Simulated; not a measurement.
Run report: C2H10OSSi, geometry relaxation (part 1 of 2)

C2H10OSSi, computed with RKS LDA/6-31G*.

The run did not end well. The input holds or restrains some coordinates. It belongs to a series of runs on one base structure; here: pulled along the bonds that form and break, towards end B.

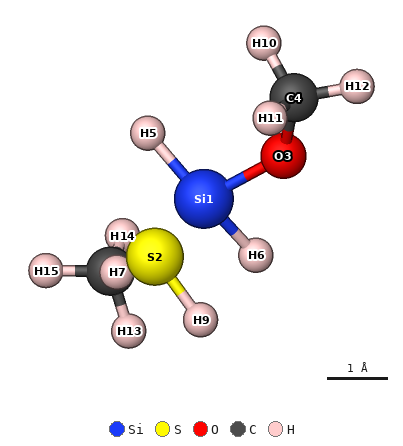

The structure as given in the input (ball-and-stick view, seen at a tilt; atoms are numbered from 1 in the order of the input). Bond lengths as drawn: C–H 1.09 Å, C–O 1.40 Å, H–S 1.32 Å, H–Si 1.46 to 1.47 Å and O–Si 1.64 Å.

## Input file
```yaml
crystal:
  periodic: [false, false, false]
  atoms:
    - { symbol: Si, position_ang: [-0.3036, 0.3095, 0.2236] }
    - { symbol: S, position_ang: [1.0879, -1.7025, -0.3931] }
    - { symbol: O, position_ang: [-0.7807, 0.7312, -1.2834] }
    - { symbol: C, position_ang: [-0.0529, 1.088, -2.4216] }
    - { symbol: H, position_ang: [0.8171, 1.2237, 0.4609] }
    - { symbol: H, position_ang: [-1.6783, -0.1055, 0.4696] }
    - { symbol: H, position_ang: [0.6396, -1.1229, 1.245] }
    - { symbol: C, position_ang: [0.0183, -0.4031, 2.2623] }
    - { symbol: H, position_ang: [0.0336, -2.5038, -0.4175] }
    - { symbol: H, position_ang: [0.5424, 1.9865, -2.2404] }
    - { symbol: H, position_ang: [0.6205, 0.2727, -2.6991] }
    - { symbol: H, position_ang: [-0.7557, 1.2734, -3.2336] }
    - { symbol: H, position_ang: [-0.7224, -1.1232, 2.6013] }
    - { symbol: H, position_ang: [-0.3654, 0.5784, 2.5215] }
    - { symbol: H, position_ang: [0.8996, -0.5023, 2.9043] }
basis:
  gaussian: { orbitals: "6-31G*" }
hamiltonian:
  xc: lda
relax:
  f_tol: 0.15
  max_steps: 25
  restrain:
    - { distance: [0, 7], at: 1.87, k: 30.0 }
    - { distance: [6, 1], at: 1.36, k: 30.0 }
    - { distance: [0, 1], at: 3.46, k: 30.0 }
    - { distance: [6, 7], at: 2.37, k: 30.0 }
```

Command:
```bash
dft run input.yaml --threads 2 --pin off --max-ram 3072MiB --backend cpu --events-out ev --progress --plain --runs-dir out
```

## The program's output
```
The last accepted step is kept in [file] (removed where the run ends without a failure and the disk answers)
Engine: dft, x86_64-unknown-linux-gnu
Functional definition: SPW92
  exchange = slater_x
  correlation = pw_c
1341 factors; their error is unknown
mean field evaluation 1: about -22877.6109 eV, gradient 7.3e1 eV
mean field evaluation 2: about -22828.9142 eV, gradient 1.6e2 eV
mean field evaluation 4: about -22889.0235 eV, gradient 8.5e0 eV
mean field evaluation 8: about -22889.1993 eV, gradient 1.1e-1 eV
mean field evaluation 16: about -22889.1061 eV, gradient 1.3e-3 eV
mean field -22889.10614314 eV, -841.1591359669 hartree, gradient 2.1e-5 eV, S^2 0.000000; 0 other end points of the search recorded, 0 dependent functions left out
the calculation of the forces begins
reference -22889.10617524 eV, -841.1591371468 hartree; 30, 30 occupied and 73, 73 virtual orbitals, 1341 factors
relax step   1: F+E_penalty+E_count = -22889.10614314 eV  Δ(F+E_penalty+E_count) = +0.000e0 eV  max|allowed force component| = 1.719e0 eV/Å  E_restraint = 31.81324544 eV  max|allowed force component, restraints' pulls added| = 3.281e1 eV/Å  Δτ_max = 0.0000 Å  (29 SCF iters, accepted)
  distance Si 0 - C 7 = 2.1835 Å
  distance H 6 - S 1 = 1.7945 Å
  distance Si 0 - S 1 = 2.5228 Å
  distance H 6 - C 7 = 1.3925 Å
these checks for a lower state are left out or cut short: starts, cluster_reference, orbital_swaps, neighbouring_geometries, increment
1341 factors; their error is unknown
mean field -22888.45104939 eV, -841.1350617157 hartree, gradient 2.5e-5 eV, S^2 0.000000; 0 other end points of the search recorded, 0 dependent functions left out
[... from here on the field's lines of each further geometry are left out, up to the last ...]
relax step   2: F+E_penalty+E_count = -22888.45104939 eV  Δ(F+E_penalty+E_count) = +6.551e-1 eV  max|allowed force component| = 3.023e0 eV/Å  E_restraint = 17.05151840 eV  max|allowed force component, restraints' pulls added| = 2.335e1 eV/Å  Δτ_max = 0.1949 Å  (35 SCF iters, accepted)
relax step   3: F+E_penalty+E_count = -22888.07165572 eV  Δ(F+E_penalty+E_count) = +3.794e-1 eV  max|allowed force component| = 4.584e0 eV/Å  E_restraint = 7.38273161 eV  max|allowed force component, restraints' pulls added| = 1.374e1 eV/Å  Δτ_max = 0.1949 Å  (36 SCF iters, accepted)
relax step   4: F+E_penalty+E_count = -22888.06400370 eV  Δ(F+E_penalty+E_count) = +7.652e-3 eV  max|allowed force component| = 3.327e0 eV/Å  E_restraint = 1.94108668 eV  max|allowed force component, restraints' pulls added| = 5.408e0 eV/Å  Δτ_max = 0.1948 Å  (31 SCF iters, accepted)
relax step   5: F+E_penalty+E_count = -22888.55514895 eV  Δ(F+E_penalty+E_count) = -4.911e-1 eV  max|allowed force component| = 2.087e0 eV/Å  E_restraint = 0.10275421 eV  max|allowed force component, restraints' pulls added| = 1.554e0 eV/Å  Δτ_max = 0.1948 Å  (30 SCF iters, accepted)
relax step   6: F+E_penalty+E_count = -22888.95427385 eV  Δ(F+E_penalty+E_count) = -3.991e-1 eV  max|allowed force component| = 2.200e0 eV/Å  E_restraint = 0.00467816 eV  max|allowed force component, restraints' pulls added| = 2.200e0 eV/Å  Δτ_max = 0.1950 Å  (30 SCF iters, accepted)
relax step   7: F+E_penalty+E_count = -22889.40940911 eV  Δ(F+E_penalty+E_count) = -4.551e-1 eV  max|allowed force component| = 7.439e-1 eV/Å  E_restraint = 0.00563497 eV  max|allowed force component, restraints' pulls added| = 6.034e-1 eV/Å  Δτ_max = 0.1948 Å  (30 SCF iters, accepted)
relax step   8: F+E_penalty+E_count = -22889.78730598 eV  Δ(F+E_penalty+E_count) = -3.779e-1 eV  max|allowed force component| = 1.118e0 eV/Å  E_restraint = 0.00860969 eV  max|allowed force component, restraints' pulls added| = 6.869e-1 eV/Å  Δτ_max = 0.1996 Å  (30 SCF iters, accepted)
relax step   9: F+E_penalty+E_count = -22890.17006454 eV  Δ(F+E_penalty+E_count) = -3.828e-1 eV  max|allowed force component| = 8.407e-1 eV/Å  E_restraint = 0.01176568 eV  max|allowed force component, restraints' pulls added| = 5.212e-1 eV/Å  Δτ_max = 0.1950 Å  (29 SCF iters, accepted)
relax step  10: F+E_penalty+E_count = -22890.44456605 eV  Δ(F+E_penalty+E_count) = -2.745e-1 eV  max|allowed force component| = 1.040e0 eV/Å  E_restraint = 0.01413269 eV  max|allowed force component, restraints' pulls added| = 4.769e-1 eV/Å  Δτ_max = 0.1994 Å  (27 SCF iters, accepted)
relax step  11: F+E_penalty+E_count = -22890.56089815 eV  Δ(F+E_penalty+E_count) = -1.163e-1 eV  max|allowed force component| = 1.025e0 eV/Å  E_restraint = 0.02174214 eV  max|allowed force component, restraints' pulls added| = 1.569e0 eV/Å  Δτ_max = 0.1933 Å  (34 SCF iters, accepted)
relax step  12: F+E_penalty+E_count = -22890.62093036 eV  Δ(F+E_penalty+E_count) = -6.003e-2 eV  max|allowed force component| = 1.438e0 eV/Å  E_restraint = 0.01552419 eV  max|allowed force component, restraints' pulls added| = 1.354e0 eV/Å  Δτ_max = 0.1927 Å  (28 SCF iters, accepted)
relax step  13: F+E_penalty+E_count = -22890.68240820 eV  Δ(F+E_penalty+E_count) = -6.148e-2 eV  max|allowed force component| = 1.093e0 eV/Å  E_restraint = 0.00971026 eV  max|allowed force component, restraints' pulls added| = 9.822e-1 eV/Å  Δτ_max = 0.2000 Å  (28 SCF iters, accepted)
relax step  14: F+E_penalty+E_count = -22890.73774078 eV  Δ(F+E_penalty+E_count) = -5.533e-2 eV  max|allowed force component| = 4.519e-1 eV/Å  E_restraint = 0.00595338 eV  max|allowed force component, restraints' pulls added| = 3.242e-1 eV/Å  Δτ_max = 0.1951 Å  (28 SCF iters, accepted)
relax step  15: F+E_penalty+E_count = -22890.76163544 eV  Δ(F+E_penalty+E_count) = -2.389e-2 eV  max|allowed force component| = 4.557e-1 eV/Å  E_restraint = 0.00569229 eV  max|allowed force component, restraints' pulls added| = 1.956e-1 eV/Å  Δτ_max = 0.1717 Å  (28 SCF iters, accepted)
relax step  16: F+E_penalty+E_count = -22890.79413513 eV  Δ(F+E_penalty+E_count) = -3.250e-2 eV  max|allowed force component| = 4.196e-1 eV/Å  E_restraint = 0.00629003 eV  max|allowed force component, restraints' pulls added| = 3.814e-1 eV/Å  Δτ_max = 0.1945 Å  (27 SCF iters, accepted)
relax step  17: F+E_penalty+E_count = -22890.80946259 eV  Δ(F+E_penalty+E_count) = -1.533e-2 eV  max|allowed force component| = 4.470e-1 eV/Å  E_restraint = 0.00575529 eV  max|allowed force component, restraints' pulls added| = 2.282e-1 eV/Å  Δτ_max = 0.0897 Å  (28 SCF iters, accepted)
relax step  18: F+E_penalty+E_count = -22890.82057542 eV  Δ(F+E_penalty+E_count) = -1.111e-2 eV  max|allowed force component| = 4.341e-1 eV/Å  E_restraint = 0.00794944 eV  max|allowed force component, restraints' pulls added| = 2.929e-1 eV/Å  Δτ_max = 0.1238 Å  (28 SCF iters, accepted)
relax step  19: F+E_penalty+E_count = -22890.83158877 eV  Δ(F+E_penalty+E_count) = -1.101e-2 eV  max|allowed force component| = 4.704e-1 eV/Å  E_restraint = 0.00864406 eV  max|allowed force component, restraints' pulls added| = 2.840e-1 eV/Å  Δτ_max = 0.1063 Å  (27 SCF iters, accepted)
relax step  20: F+E_penalty+E_count = -22890.84487624 eV  Δ(F+E_penalty+E_count) = -1.329e-2 eV  max|allowed force component| = 4.713e-1 eV/Å  E_restraint = 0.00771966 eV  max|allowed force component, restraints' pulls added| = 3.585e-1 eV/Å  Δτ_max = 0.1792 Å  (27 SCF iters, accepted)
relax step  21: F+E_penalty+E_count = -22890.86252082 eV  Δ(F+E_penalty+E_count) = -1.764e-2 eV  max|allowed force component| = 4.624e-1 eV/Å  E_restraint = 0.00588732 eV  max|allowed force component, restraints' pulls added| = 3.813e-1 eV/Å  Δτ_max = 0.1522 Å  (28 SCF iters, accepted)
relax step  22: F+E_penalty+E_count = -22890.89026833 eV  Δ(F+E_penalty+E_count) = -2.775e-2 eV  max|allowed force component| = 4.273e-1 eV/Å  E_restraint = 0.00405520 eV  max|allowed force component, restraints' pulls added| = 3.653e-1 eV/Å  Δτ_max = 0.1949 Å  (27 SCF iters, accepted)
relax step  23: F+E_penalty+E_count = -22890.91384675 eV  Δ(F+E_penalty+E_count) = -2.358e-2 eV  max|allowed force component| = 3.557e-1 eV/Å  E_restraint = 0.00223266 eV  max|allowed force component, restraints' pulls added| = 3.163e-1 eV/Å  Δτ_max = 0.1948 Å  (27 SCF iters, accepted)
the calculation of the forces begins
reference -22890.93279786 eV, -841.2262642898 hartree; 30, 30 occupied and 73, 73 virtual orbitals, 1341 factors
relax step  24: F+E_penalty+E_count = -22890.93276580 eV  Δ(F+E_penalty+E_count) = -1.892e-2 eV  max|allowed force component| = 4.238e-1 eV/Å  E_restraint = 0.00393369 eV  max|allowed force component, restraints' pulls added| = 4.148e-1 eV/Å  Δτ_max = 0.1971 Å  (26 SCF iters, accepted)
  distance Si 0 - C 7 = 1.8726 Å
  distance H 6 - S 1 = 1.3700 Å
  distance Si 0 - S 1 = 3.4657 Å
  distance H 6 - C 7 = 2.3811 Å
these checks for a lower state are left out or cut short: starts, cluster_reference, orbital_swaps, neighbouring_geometries, increment
1341 factors; their error is unknown
mean field -22890.95213262 eV, -841.2269748292 hartree, gradient 2.4e-5 eV, S^2 0.000000; 0 other end points of the search recorded, 0 dependent functions left out
the calculation of the forces begins
reference -22890.95216472 eV, -841.2269760087 hartree; 30, 30 occupied and 73, 73 virtual orbitals, 1341 factors
relax step  25: F+E_penalty+E_count = -22890.95213262 eV  Δ(F+E_penalty+E_count) = -1.937e-2 eV  max|allowed force component| = 2.705e-1 eV/Å  E_restraint = 0.00124516 eV  max|allowed force component, restraints' pulls added| = 2.705e-1 eV/Å  Δτ_max = 0.0806 Å  (27 SCF iters, accepted)
```

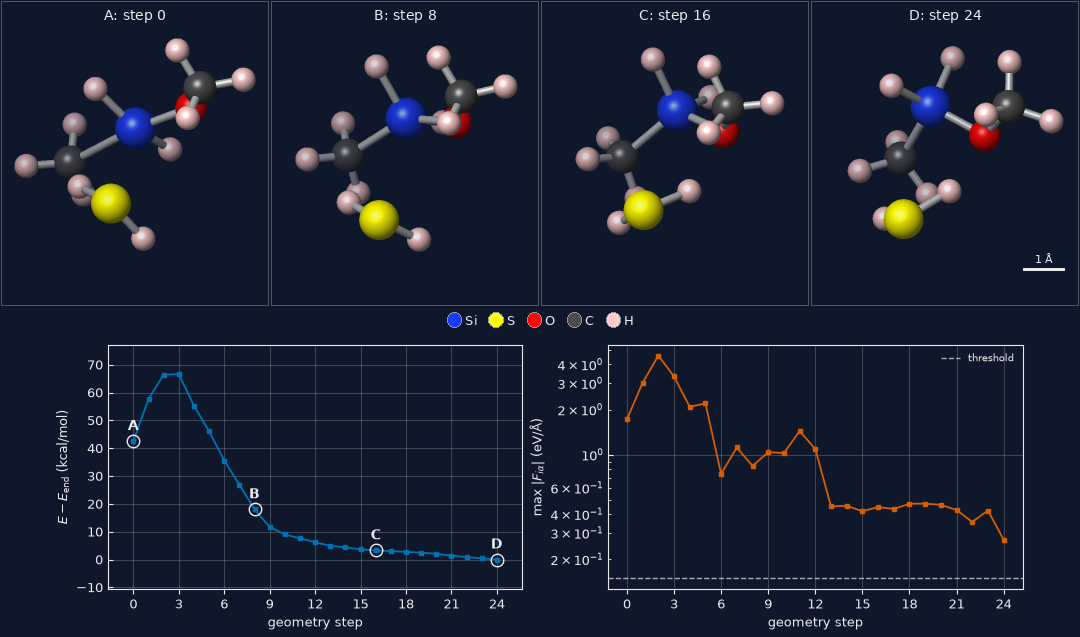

Frames of the restrained relaxation (ball-and-stick view, seen at a tilt) above the curves, on which the letters mark them (the first geometry is step 0 here and step 1 in the log).

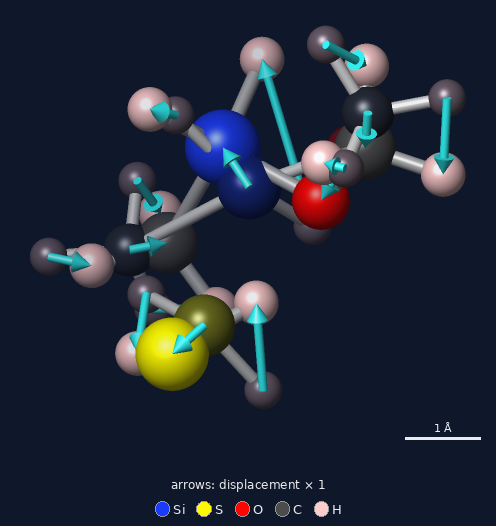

Start (faint) and end (solid) with the displacements as teal arrows, at true length (ball-and-stick view, seen at a tilt). The two geometries are laid on each other by the best rigid fit. The relaxation stopped without meeting its thresholds, so the last structure isn't shown to be converged. The energy falls by 42.6 kcal/mol in 24 geometry steps. Largest force component: 1.7 eV/Å at the start, 0.27 eV/Å at the end. The atom that moves furthest after the best rigid fit is H6 (2.35 Å). Largest moves by element: H 2.35 Å, O 0.80 Å, Si 0.66 Å, S 0.62 Å, C 0.58 Å. Among the contacts that change: S2–H7 1.795 → 1.365 Å, Si1–C8 2.184 → 1.868 Å, S2–H9 1.324 → 1.388 Å, Si1–H6 1.457 → 1.518 Å. New bonds form: S2–H7 (1.79 → 1.37 Å). Among the angles that change: O3–Si1–C8 170.8° → 107.1°, H5–Si1–H6 150.7° → 108.5°, H6–Si1–C8 83.6° → 111.1°. (Atoms are counted from 1 in the order of the input.)

```
  distance Si 0 - C 7 = 1.8681 Å
  distance H 6 - S 1 = 1.3653 Å
  distance Si 0 - S 1 = 3.4657 Å
  distance H 6 - C 7 = 2.3743 Å
```

The LDA/6-31G* relaxation behind this (15 atoms in its input) lasted 54 s of wall time on 2 threads of Intel Xeon Platinum 8488C (Sapphire Rapids), with a peak memory of 0.17 GiB. The host was shared, and the program was a development build.
